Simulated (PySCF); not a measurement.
# CH₅Cl₃N₂Si₂: NMR shielding calculation

The run: NMR shielding calculation of CH₅Cl₃N₂Si₂, SMILES ClC(Cl)(Cl)[SiH]1N[SiH2]N1. Method and program: GIAO PBE0/6-31G* NMR shielding, non-relativistic, IEF-PCM dichloromethane (PySCF 2.14.0).

The geometry comes from this level: GFN2-xTB. It belongs to a series of runs on one base structure; here: solvent dichloromethane; PBE0/6-31G*; level_shift 0.3. Figures and captions count atoms from 1; the log counts them from 0 in places.

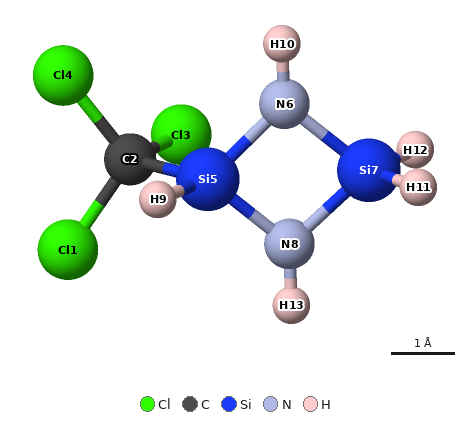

Figure 1. The structure (ball-and-stick view, seen at a tilt; atoms are numbered from 1 in the order of the input).

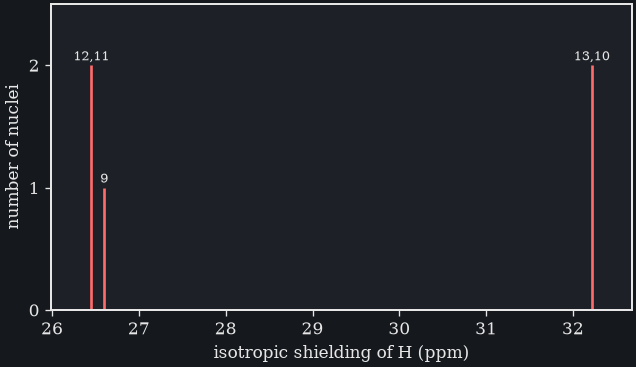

Figure 2. Isotropic shieldings of the hydrogen nuclei in this fixed geometry, labelled by atom number; shielding grows to the right, so chemical shift grows to the left. The least shielded is H12 (26.5 ppm), the most shielded H10 (32.2 ppm).

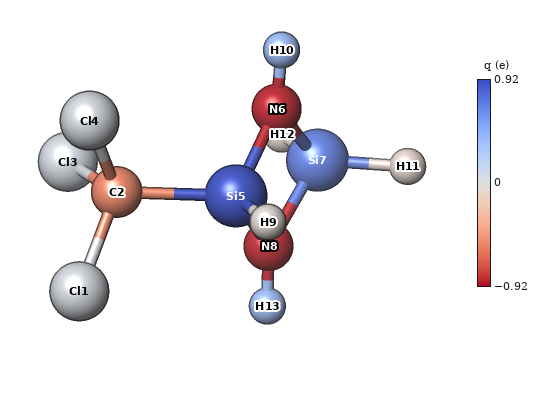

Figure 3. Mulliken charges, as the colour of each atom (ball-and-stick view, seen at a tilt; atoms are numbered from 1 in the order of the input). By element: Cl +0.03 to +0.05, C −0.53, Si +0.71 to +0.88, N −0.86 and H −0.08 to +0.37 e.

These pictures come from the run below.

## Input file
```
{"job": {"kind": "nmr", "xc": "PBE0", "basis": "6-31G*", "solvent": "dichloromethane", "pop": true, "scf": {"level_shift": 0.3}}, "charge": 0, "multiplicity": 1}
Cl     2.945280    -0.879559    -1.168317
C      2.013686     0.146154    -0.060060
Cl     2.080052    -0.557360     1.555753
Cl     2.772555     1.748485    -0.017696
Si     0.203401     0.314772    -0.709578
N     -0.867463     1.016055     0.448367
Si    -1.916336    -0.376405     0.608497
N     -0.740179    -1.109122    -0.461455
H      0.295597     0.892127    -2.042362
H     -0.933212     1.946397     0.813890
H     -3.209236    -0.180700    -0.033278
H     -1.942220    -0.949546     1.945422
H     -0.706314    -2.010811    -0.896910
```

The first line tells a small driver script what to run in PySCF; the rest is the geometry in Å.

Launched with:
```bash
OMP_NUM_THREADS=1 python <driver script> task.json out
```

## Log
```
final grid: 119144 points
cycle   1  E = -2109.0422921654  dE =  1.323e+00  |g| = 9.701e-01  |ddm| = 3.568e+00
cycle   2  E = -2109.1250530263  dE = -8.276e-02  |g| = 9.151e-01  |ddm| = 1.561e+00
cycle   3  E = -2109.2925594198  dE = -1.675e-01  |g| = 2.667e-01  |ddm| = 5.422e-01
cycle   4  E = -2109.3089558681  dE = -1.640e-02  |g| = 6.712e-02  |ddm| = 1.857e-01
cycle   5  E = -2109.3102021357  dE = -1.246e-03  |g| = 1.501e-02  |ddm| = 6.832e-02
cycle   6  E = -2109.3102882779  dE = -8.614e-05  |g| = 4.236e-03  |ddm| = 2.690e-02
cycle   7  E = -2109.3103015497  dE = -1.327e-05  |g| = 1.762e-03  |ddm| = 1.292e-02
cycle   8  E = -2109.3103049533  dE = -3.404e-06  |g| = 9.953e-04  |ddm| = 7.068e-03
cycle   9  E = -2109.3103060268  dE = -1.074e-06  |g| = 5.191e-04  |ddm| = 4.040e-03
cycle  10  E = -2109.3103063565  dE = -3.297e-07  |g| = 2.611e-04  |ddm| = 2.379e-03
cycle  11  E = -2109.3103064503  dE = -9.376e-08  |g| = 1.332e-04  |ddm| = 1.310e-03
cycle  12  E = -2109.3103064768  dE = -2.654e-08  |g| = 7.236e-05  |ddm| = 7.143e-04
cycle  13  E = -2109.3103064844  dE = -7.627e-09  |g| = 4.000e-05  |ddm| = 3.850e-04
cycle  14  E = -2109.3103064866  dE = -2.221e-09  |g| = 2.103e-05  |ddm| = 2.062e-04
cycle  15  E = -2109.3103064873  dE = -6.412e-10  |g| = 1.114e-05  |ddm| = 1.103e-04
level shift removed, Fock matrix diagonalised once more
converged SCF energy = -2109.3103064873

GIAO shielding tensors (ppm)
atom      isotropic    diamagn.    paramagn.     s11        s22        s33       span
  0 Cl     602.711    1144.934    -542.224    259.434    576.169    972.530    713.096
  1 C       94.947     255.315    -160.368     76.626     99.407    108.807     32.182
  2 Cl     610.125    1145.824    -535.699    273.807    578.263    978.304    704.498
  3 Cl     603.462    1144.955    -541.493    260.944    577.633    971.810    710.867
  4 Si     425.696     881.071    -455.376    380.666    430.634    465.787     85.121
  5 N      247.526     320.622     -73.096    207.081    245.748    289.750     82.669
  6 Si     414.695     882.299    -467.603    399.512    407.253    437.320     37.808
  7 N      247.483     320.590     -73.107    207.078    245.543    289.826     82.748
  8 H       26.600      28.859      -2.259     22.482     25.279     32.039      9.557
  9 H       32.219      29.282       2.937     24.144     27.387     45.125     20.980
 10 H       26.453      29.011      -2.558     22.937     23.653     32.767      9.830
 11 H       26.452      29.565      -3.113     22.657     24.164     32.535      9.878
 12 H       32.216      29.259       2.957     24.156     27.345     45.147     20.991
```

## Summary

| quantity | value |
| --- | --- |
| outcome | converged |
| total energy | −2109.310306 hartree |
| HOMO | −6.99 eV |
| LUMO | −0.60 eV |
| dipole moment | 3.15 D |
| isotropic shielding, Cl | 602.7 to 610.1 ppm |
| isotropic shielding, C | 94.9 ppm |
| isotropic shielding, Si | 414.7 to 425.7 ppm |
| isotropic shielding, N | 247.5 ppm |
| isotropic shielding, H | 26.5 to 32.2 ppm |
| hardware | 1 CPU thread, shared host |
| wall time | 59 s |
| peak memory | 0.9 GiB |

## Notes

Settings noted for this run: solvent dichloromethane; PBE0/6-31G*; level_shift 0.3.
